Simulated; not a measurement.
BSiN₂H₄ (charge +1): geometry relaxation

BSiN₂H₄, charge +1, SMILES BN=[Si+]N, computed with RKS PBE0-D4/def2-TZVP.

Figures and captions count atoms from 1; the log counts them from 0 in places.

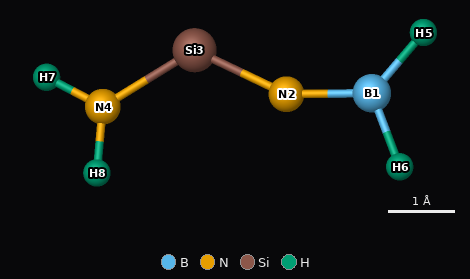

The starting structure (ball-and-stick view, seen at a tilt; atoms are numbered from 1 in the order of the input). Bond lengths as drawn: B–H 1.22 to 1.24 Å, B–N 1.36 Å, H–N 1.03 Å and N–Si 1.65 to 1.67 Å.

## The input
```yaml
crystal:
  periodic: [false, false, false]
  atoms:
    - { symbol: B, position_ang: [-1.426817, 1.533049, -0.129286] }
    - { symbol: "N", position_ang: [-0.475342, 0.568526, -0.023654] }
    - { symbol: Si, position_ang: [0.877498, -0.129672, 0.609062] }
    - { symbol: "N", position_ang: [1.482427, -1.611075, 0.122094] }
    - { symbol: H, position_ang: [-1.555019, 2.582544, 0.479437] }
    - { symbol: H, position_ang: [-2.288687, 1.266474, -0.981648] }
    - { symbol: H, position_ang: [2.328679, -2.01779, 0.536702] }
    - { symbol: H, position_ang: [1.05726, -2.192056, -0.612698] }
total_charge: 1
basis:
  gaussian: { orbitals: def2-TZVP }
hamiltonian:
  xc: pbe0
  dispersion: d4
output:
  forces: true
relax:
  f_tol: 0.003
  max_steps: 120
```

Hardware: 1 thread of Intel Xeon @ 2.50GHz (Skylake/Cascade Lake), 189 GiB of memory available, shared host.

Run as:
```bash
dft run input.yaml --threads 1 --pin off --max-ram 2560MiB --backend cpu --events-out ev --progress --plain --runs-dir out
```

## The program's output
```
The last accepted step is kept in [file] (removed where the run ends without a failure and the disk answers)
Engine: dft, x86_64-unknown-linux-gnu
Functional definition: PBE0
  parameter a = 0.25
  parameter kappa = 0.804
  parameter beta = 0.06672455060314922
  exchange = (1 - a)*pbe_x(kappa = kappa, mu = beta*pi^2/3) + a*exact_x
  correlation = pbe_c(beta = beta)
923 factors; their error is unknown
mean field evaluation 1: about -11555.5055 eV, gradient 1.1e2 eV
mean field evaluation 2: about -11459.3599 eV, gradient 1.9e2 eV
mean field evaluation 4: about -11577.8263 eV, gradient 5.1e1 eV
mean field evaluation 8: about -11584.4112 eV, gradient 3.8e-1 eV
mean field evaluation 16: about -11584.4475 eV, gradient 1.1e-4 eV
mean field -11584.44749322 eV, -425.7205931554 hartree, gradient 2.3e-5 eV, S^2 0.000000; 0 other end points of the search recorded, 0 dependent functions left out
the calculation of the forces begins
reference -11584.44752603 eV, -425.7205943611 hartree; 18, 18 occupied and 136, 136 virtual orbitals, 923 factors
relax step   1: F+E_penalty+E_count = -11584.55494941 eV  Δ(F+E_penalty+E_count) = +0.000e0 eV  max|allowed force component| = 7.464e-1 eV/Å  Δτ_max = 0.0000 Å  (30 SCF iters, accepted)
these checks for a lower state are left out or cut short: starts, cluster_reference, orbital_swaps, neighbouring_geometries, increment
923 factors; their error is unknown
mean field -11584.49881663 eV, -425.7224792560 hartree, gradient 9.0e-6 eV, S^2 0.000000; 0 other end points of the search recorded, 0 dependent functions left out
the calculation of the forces begins
reference -11584.49884929 eV, -425.7224804561 hartree; 18, 18 occupied and 136, 136 virtual orbitals, 923 factors
relax step   2: F+E_penalty+E_count = -11584.60694065 eV  Δ(F+E_penalty+E_count) = -5.199e-2 eV  max|allowed force component| = 5.580e-1 eV/Å  Δτ_max = 0.0392 Å  (35 SCF iters, accepted)
these checks for a lower state are left out or cut short: starts, cluster_reference, orbital_swaps, neighbouring_geometries, increment
923 factors; their error is unknown
mean field evaluation 32: about -11584.5146 eV, gradient 9.6e-6 eV
mean field -11584.51455275 eV, -425.7230575476 hartree, gradient 9.6e-6 eV, S^2 0.000000; 0 other end points of the search recorded, 0 dependent functions left out
the calculation of the forces begins
reference -11584.51458534 eV, -425.7230587453 hartree; 18, 18 occupied and 136, 136 virtual orbitals, 923 factors
relax step   3: F+E_penalty+E_count = -11584.62320437 eV  Δ(F+E_penalty+E_count) = -1.626e-2 eV  max|allowed force component| = 2.442e-1 eV/Å  Δτ_max = 0.0351 Å  (34 SCF iters, accepted)
these checks for a lower state are left out or cut short: starts, cluster_reference, orbital_swaps, neighbouring_geometries, increment
923 factors; their error is unknown
mean field -11584.52539996 eV, -425.7234561752 hartree, gradient 1.6e-5 eV, S^2 0.000000; 0 other end points of the search recorded, 0 dependent functions left out
the calculation of the forces begins
reference -11584.52543266 eV, -425.7234573770 hartree; 18, 18 occupied and 136, 136 virtual orbitals, 923 factors
relax step   4: F+E_penalty+E_count = -11584.63370514 eV  Δ(F+E_penalty+E_count) = -1.050e-2 eV  max|allowed force component| = 2.051e-1 eV/Å  Δτ_max = 0.0772 Å  (34 SCF iters, accepted)
these checks for a lower state are left out or cut short: starts, cluster_reference, orbital_swaps, neighbouring_geometries, increment
923 factors; their error is unknown
mean field -11584.51880728 eV, -425.7232138985 hartree, gradient 1.0e-5 eV, S^2 0.000000; 0 other end points of the search recorded, 0 dependent functions left out
the calculation of the forces begins
reference -11584.51884017 eV, -425.7232151072 hartree; 18, 18 occupied and 136, 136 virtual orbitals, 923 factors
relax step   5: F+E_penalty+E_count = -11584.62663713 eV  Δ(F+E_penalty+E_count) = +7.068e-3 eV  max|allowed force component| = 2.395e-1 eV/Å  Δτ_max = 0.0949 Å  (33 SCF iters, rejected (line search))
these checks for a lower state are left out or cut short: starts, cluster_reference, orbital_swaps, neighbouring_geometries, increment
923 factors; their error is unknown
mean field -11584.53003685 eV, -425.7236265778 hartree, gradient 1.2e-5 eV, S^2 0.000000; 0 other end points of the search recorded, 0 dependent functions left out
the calculation of the forces begins
reference -11584.53006968 eV, -425.7236277841 hartree; 18, 18 occupied and 136, 136 virtual orbitals, 923 factors
relax step   6: F+E_penalty+E_count = -11584.63802958 eV  Δ(F+E_penalty+E_count) = -4.324e-3 eV  max|allowed force component| = 3.104e-2 eV/Å  Δτ_max = 0.0462 Å  (33 SCF iters, accepted)
these checks for a lower state are left out or cut short: starts, cluster_reference, orbital_swaps, neighbouring_geometries, increment
923 factors; their error is unknown
mean field -11584.53027805 eV, -425.7236354415 hartree, gradient 8.8e-6 eV, S^2 0.000000; 0 other end points of the search recorded, 0 dependent functions left out
the calculation of the forces begins
reference -11584.53031088 eV, -425.7236366481 hartree; 18, 18 occupied and 136, 136 virtual orbitals, 923 factors
relax step   7: F+E_penalty+E_count = -11584.63814123 eV  Δ(F+E_penalty+E_count) = -1.116e-4 eV  max|allowed force component| = 6.273e-2 eV/Å  Δτ_max = 0.0283 Å  (35 SCF iters, accepted)
these checks for a lower state are left out or cut short: starts, cluster_reference, orbital_swaps, neighbouring_geometries, increment
923 factors; their error is unknown
mean field evaluation 64: about -11584.5305 eV, gradient 6.7e-5 eV
mean field -11584.53052639 eV, -425.7236445681 hartree, gradient 2.6e-5 eV, S^2 0.000000; 0 other end points of the search recorded, 0 dependent functions left out
the calculation of the forces begins
reference -11584.53055923 eV, -425.7236457750 hartree; 18, 18 occupied and 136, 136 virtual orbitals, 923 factors
relax step   8: F+E_penalty+E_count = -11584.63840449 eV  Δ(F+E_penalty+E_count) = -2.633e-4 eV  max|allowed force component| = 1.279e-2 eV/Å  Δτ_max = 0.0064 Å  (35 SCF iters, accepted)
these checks for a lower state are left out or cut short: starts, cluster_reference, orbital_swaps, neighbouring_geometries, increment
923 factors; their error is unknown
mean field -11584.53053137 eV, -425.7236447510 hartree, gradient 2.5e-5 eV, S^2 0.000000; 0 other end points of the search recorded, 0 dependent functions left out
the calculation of the forces begins
reference -11584.53056421 eV, -425.7236459578 hartree; 18, 18 occupied and 136, 136 virtual orbitals, 923 factors
relax step   9: F+E_penalty+E_count = -11584.63841696 eV  Δ(F+E_penalty+E_count) = -1.248e-5 eV  max|allowed force component| = 4.172e-3 eV/Å  Δτ_max = 0.0018 Å  (25 SCF iters, accepted)
these checks for a lower state are left out or cut short: starts, cluster_reference, orbital_swaps, neighbouring_geometries, increment
923 factors; their error is unknown
mean field -11584.53052775 eV, -425.7236446181 hartree, gradient 2.6e-5 eV, S^2 0.000000; 0 other end points of the search recorded, 0 dependent functions left out
the calculation of the forces begins
reference -11584.53056059 eV, -425.7236458250 hartree; 18, 18 occupied and 136, 136 virtual orbitals, 923 factors
relax step  10: F+E_penalty+E_count = -11584.63841423 eV  Δ(F+E_penalty+E_count) = +2.736e-6 eV  max|allowed force component| = 3.212e-3 eV/Å  Δτ_max = 0.0031 Å  (35 SCF iters, rejected (line search))
these checks for a lower state are left out or cut short: starts, cluster_reference, orbital_swaps, neighbouring_geometries, increment
923 factors; their error is unknown
mean field -11584.53053341 eV, -425.7236448261 hartree, gradient 1.7e-5 eV, S^2 0.000000; 0 other end points of the search recorded, 0 dependent functions left out
the calculation of the forces begins
reference -11584.53056625 eV, -425.7236460329 hartree; 18, 18 occupied and 136, 136 virtual orbitals, 923 factors
relax step  11: F+E_penalty+E_count = -11584.63842102 eV  Δ(F+E_penalty+E_count) = -4.054e-6 eV  max|allowed force component| = 1.009e-3 eV/Å  Δτ_max = 0.0012 Å  (24 SCF iters, accepted)
923 factors; their error is unknown
mean field evaluation 96: about -11584.4965 eV, gradient 3.3e-1 eV
```

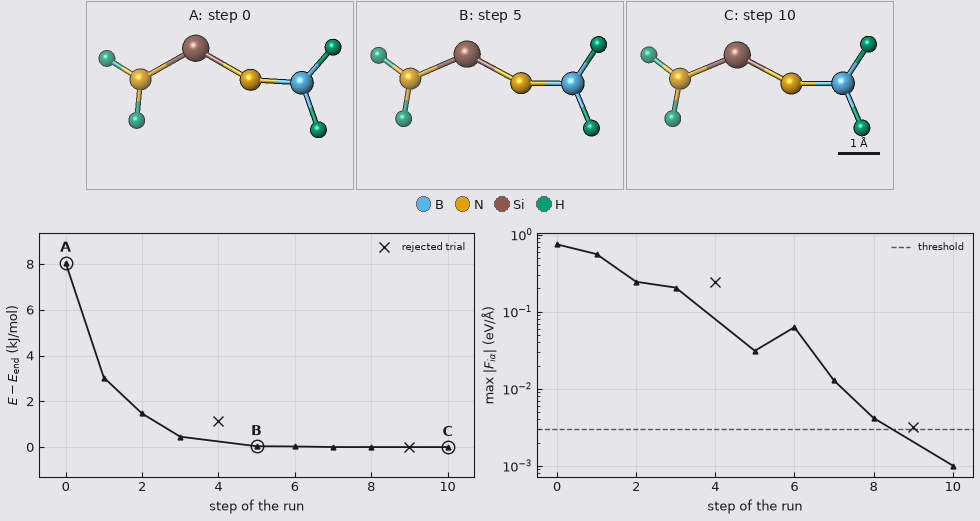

Frames of the relaxation (ball-and-stick view, seen at a tilt) above the curves, on which the letters mark them (the first geometry is step 0 here and step 1 in the log).

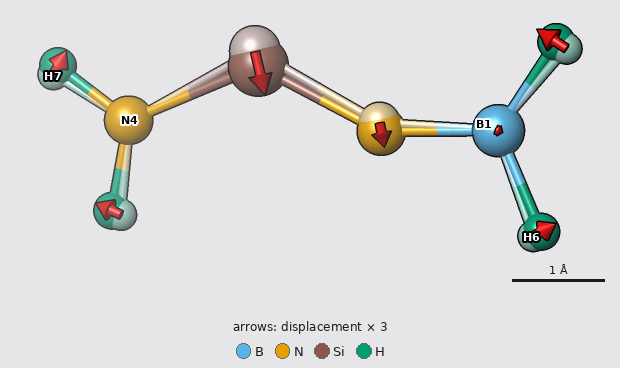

Start (faint) and end (solid) with the displacements as red arrows, magnified 3 times (ball-and-stick view, seen at a tilt). The two geometries are laid on each other by the best rigid fit. After 10 geometry steps the energy has fallen by 8.05 kJ/mol. The largest force component goes from 0.75 to 0.001 eV/Å. The line search rejected the trial steps at points 4, 9 (counted from 0) and went back. The largest move after the best rigid fit is that of Si3, 0.17 Å. Largest moves by element: Si 0.17 Å, H 0.14 Å, N 0.10 Å, B 0.03 Å. Among the contacts that change: N2–Si3 1.649 → 1.596 Å, Si3–N4 1.673 → 1.640 Å, B1–H6 1.241 → 1.209 Å, B1–H5 1.220 → 1.195 Å. Among the angles that change: N2–Si3–N4 124.1° → 132.3°, N2–B1–H5 130.2° → 125.7°, H5–B1–H6 117.0° → 121.0°. (Atoms are counted from 1 in the order of the input.)

```
mean field -11584.53053341 eV, -425.7236448261 hartree, gradient 1.6e-5 eV, S^2 0.000000; 1 other end points of the search recorded, 0 dependent functions left out
the calculation of the forces begins
reference -11584.53056625 eV, -425.7236460329 hartree; 18, 18 occupied and 136, 136 virtual orbitals, 923 factors
Total energy: -11584.63845386 eV, -425.7276108292 hartree
Atom 0 at    -1.454180     1.546306    -0.137695 Å, force     0.000823     0.000604    -0.000188 eV/Å
Atom 1 at    -0.538914     0.525840    -0.082368 Å, force    -0.000215    -0.000260     0.000195 eV/Å
Atom 2 at     0.768382    -0.186577     0.492384 Å, force    -0.000307     0.000597    -0.000341 eV/Å
Atom 3 at     1.498576    -1.609792     0.130922 Å, force     0.000188    -0.001009     0.000271 eV/Å
Atom 4 at    -1.436788     2.534611     0.533418 Å, force    -0.000354     0.000059     0.000296 eV/Å
Atom 5 at    -2.325013     1.365902    -0.956356 Å, force    -0.000172    -0.000388    -0.000056 eV/Å
Atom 6 at     2.339518    -1.927776     0.594119 Å, force    -0.000233     0.000118    -0.000299 eV/Å
Atom 7 at     1.148419    -2.248514    -0.574416 Å, force     0.000270     0.000279     0.000123 eV/Å
Dipole moment:     0.452757    -0.350324     0.130408 e Å
```

## Trajectory as extended XYZ (Å, eV, eV/Å), 11 frames, from step=1 to step=11
```
8
Properties=species:S:1:pos:R:3:forces:R:3 step=1 energy=-11584.55495
B    -1.4268    1.5330   -0.1293   -0.2541   0.2152  -0.0178
N    -0.4753    0.5685   -0.0237    0.6354  -0.3177   0.3182
Si    0.8775   -0.1297    0.6091   -0.6060  -0.3783  -0.7464
N     1.4824   -1.6111    0.1221   -0.0253   0.2213   0.1133
H    -1.5550    2.5825    0.4794    0.1502  -0.4572  -0.2012
H    -2.2887    1.2665   -0.9816    0.4057   0.0274   0.3159
H     2.3287   -2.0178    0.5367   -0.5487   0.2759  -0.2605
H     1.0573   -2.1921   -0.6127    0.2427   0.4134   0.4785
8
Properties=species:S:1:pos:R:3:forces:R:3 step=2 energy=-11584.60694
B    -1.4244    1.5223   -0.1258   -0.1988   0.2009  -0.0753
N    -0.4799    0.5569   -0.0306    0.5580  -0.2903   0.2736
Si    0.8641   -0.1284    0.5947   -0.4378  -0.2096  -0.4761
N     1.4717   -1.5963    0.1210   -0.0239   0.2859   0.1634
H    -1.5273    2.5552    0.4838    0.0682  -0.1659  -0.0431
H    -2.2638    1.2591   -0.9766    0.1222   0.0027   0.1159
H     2.3090   -1.9932    0.5343   -0.1358   0.0569  -0.0758
H     1.0507   -2.1757   -0.6008    0.0479   0.1194   0.1174
8
Properties=species:S:1:pos:R:3:forces:R:3 step=3 energy=-11584.62320
B    -1.4151    1.5233   -0.1358   -0.2442   0.0702  -0.0119
N    -0.4818    0.5458   -0.0408    0.2206  -0.0619   0.1266
Si    0.8387   -0.1379    0.5832   -0.1421  -0.0299  -0.1696
N     1.4633   -1.5858    0.1242    0.1134   0.0381   0.1108
H    -1.4985    2.5368    0.4918    0.0468   0.0191   0.0073
H    -2.2616    1.2536   -0.9635    0.0034   0.0370  -0.0325
H     2.2995   -1.9711    0.5397    0.0304  -0.0474   0.0023
H     1.0556   -2.1647   -0.5989   -0.0284  -0.0253  -0.0331
8
Properties=species:S:1:pos:R:3:forces:R:3 step=4 energy=-11584.63371
B    -1.4388    1.5306   -0.1430   -0.0609   0.0095   0.0283
N    -0.5161    0.5306   -0.0696    0.2051  -0.1045   0.0900
Si    0.8024   -0.1572    0.5403   -0.1236   0.0013  -0.1170
N     1.4835   -1.5938    0.1320    0.0441   0.0000   0.0336
H    -1.4514    2.5234    0.5168   -0.0079   0.0873   0.0303
H    -2.3023    1.3192   -0.9600   -0.0475   0.0090  -0.0632
H     2.3221   -1.9531    0.5676    0.0015   0.0102   0.0115
H     1.1005   -2.1997   -0.5841   -0.0109  -0.0128  -0.0136
8
Properties=species:S:1:pos:R:3:forces:R:3 step=5 energy=-11584.62664 accepted=F
B    -1.4543    1.5470   -0.1334    0.0065   0.0021   0.0144
N    -0.5150    0.5435   -0.0751   -0.2395   0.1952  -0.2012
Si    0.8061   -0.1617    0.4510    0.1090  -0.1802   0.1968
N     1.4956   -1.6162    0.1335    0.0807   0.0498   0.0341
H    -1.4982    2.5142    0.5703    0.0739  -0.0277  -0.0504
H    -2.2943    1.3799   -0.9904    0.0263  -0.0587   0.0827
H     2.3518   -1.9302    0.5734   -0.0435   0.0361  -0.0144
H     1.1083   -2.2767   -0.5293   -0.0134  -0.0167  -0.0620
8
Properties=species:S:1:pos:R:3:forces:R:3 step=6 energy=-11584.63803
B    -1.4522    1.5399   -0.1380    0.0174   0.0290   0.0026
N    -0.5305    0.5269   -0.0757   -0.0310   0.0212  -0.0013
Si    0.7794   -0.1776    0.5060    0.0103  -0.0273  -0.0075
N     1.4955   -1.6056    0.1326    0.0091  -0.0138  -0.0057
H    -1.4420    2.5339    0.5273   -0.0062  -0.0249  -0.0103
H    -2.3196    1.3534   -0.9601    0.0081  -0.0062   0.0117
H     2.3366   -1.9387    0.5855   -0.0189   0.0174  -0.0036
H     1.1328   -2.2321   -0.5778    0.0112   0.0046   0.0141
8
Properties=species:S:1:pos:R:3:forces:R:3 step=7 energy=-11584.63814
B    -1.4533    1.5498   -0.1358   -0.0467  -0.0278  -0.0411
N    -0.5445    0.5239   -0.0855    0.0627  -0.0120   0.0323
Si    0.7646   -0.1886    0.4878   -0.0142   0.0067  -0.0029
N     1.4997   -1.6104    0.1303    0.0090   0.0155   0.0206
H    -1.4364    2.5361    0.5366    0.0058   0.0114   0.0051
H    -2.3229    1.3669   -0.9568    0.0022   0.0197   0.0135
H     2.3414   -1.9249    0.5951   -0.0096   0.0063  -0.0040
H     1.1513   -2.2527   -0.5716   -0.0092  -0.0197  -0.0234
8
Properties=species:S:1:pos:R:3:forces:R:3 step=8 energy=-11584.63840
B    -1.4538    1.5469   -0.1387   -0.0029  -0.0128   0.0080
N    -0.5393    0.5255   -0.0821    0.0021   0.0032  -0.0025
Si    0.7683   -0.1868    0.4926   -0.0032   0.0017  -0.0020
N     1.4990   -1.6100    0.1315   -0.0041   0.0001  -0.0034
H    -1.4370    2.5344    0.5334    0.0034   0.0048  -0.0007
H    -2.3259    1.3666   -0.9561    0.0054  -0.0005  -0.0020
H     2.3402   -1.9285    0.5939   -0.0029   0.0031   0.0002
H     1.1485   -2.2481   -0.5744    0.0022   0.0005   0.0024
8
Properties=species:S:1:pos:R:3:forces:R:3 step=9 energy=-11584.63842
B    -1.4542    1.5464   -0.1377    0.0013   0.0015   0.0013
N    -0.5390    0.5259   -0.0823   -0.0016   0.0002  -0.0008
Si    0.7684   -0.1866    0.4923   -0.0004  -0.0042  -0.0032
N     1.4982   -1.6101    0.1308    0.0028   0.0028   0.0039
H    -1.4366    2.5347    0.5334   -0.0005  -0.0002  -0.0001
H    -2.3253    1.3661   -0.9561    0.0000  -0.0008  -0.0005
H     2.3392   -1.9271    0.5945    0.0005  -0.0020  -0.0009
H     1.1493   -2.2493   -0.5748   -0.0021   0.0026   0.0004
8
Properties=species:S:1:pos:R:3:forces:R:3 step=10 energy=-11584.63841 accepted=F
B    -1.4540    1.5465   -0.1378   -0.0006   0.0006  -0.0001
N    -0.5384    0.5263   -0.0830    0.0007  -0.0021   0.0014
Si    0.7682   -0.1868    0.4925   -0.0011   0.0032  -0.0011
N     1.4984   -1.6100    0.1311    0.0010  -0.0017  -0.0010
H    -1.4380    2.5339    0.5347    0.0006   0.0005  -0.0003
H    -2.3240    1.3666   -0.9575   -0.0004  -0.0005   0.0004
H     2.3408   -1.9267    0.5925   -0.0013  -0.0012   0.0012
H     1.1471   -2.2498   -0.5726    0.0011   0.0011  -0.0005
8
Properties=species:S:1:pos:R:3:forces:R:3 step=11 energy=-11584.63842
B    -1.4542    1.5463   -0.1377    0.0008   0.0006  -0.0002
N    -0.5389    0.5258   -0.0824   -0.0002  -0.0003   0.0002
Si    0.7684   -0.1866    0.4924   -0.0003   0.0006  -0.0003
N     1.4986   -1.6098    0.1309    0.0002  -0.0010   0.0003
H    -1.4368    2.5346    0.5334   -0.0004   0.0001   0.0003
H    -2.3250    1.3659   -0.9564   -0.0002  -0.0004  -0.0001
H     2.3395   -1.9278    0.5941   -0.0002   0.0001  -0.0003
H     1.1484   -2.2485   -0.5744    0.0003   0.0003   0.0001
```

## Results in brief

```tsv
quantity	value
outcome	converged
total energy	−11584.6385 eV
mean-field energy	−11584.5306 eV
largest force (length of the vector) at the end	0.001 eV/Å
wall time	2.4 min
peak memory	0.28 GiB
```
